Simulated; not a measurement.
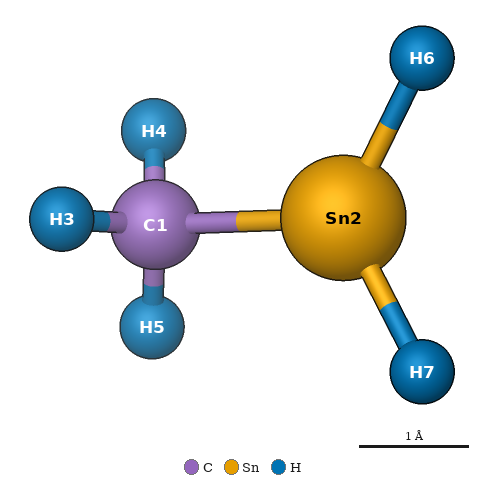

Numbered structure. Charge +1, singlet. Computed geometry: PBE0-D4/def2-TZVP optimisation. No frequency run is at hand to confirm it as a minimum.

List the bonds and their lengths.

```csv
bond,length (Å)
C1–Sn2,2.096
C1–H3,1.095
C1–H4,1.090
C1–H5,1.089
Sn2–H6,1.693
Sn2–H7,1.693
```

Cost: the PBE0-D4/def2-TZVP relaxation behind this (7 atoms in its input) took 9 s (wall time) on 2 threads of Arm Neoverse V2. The host was shared with other jobs. The program was a development build.
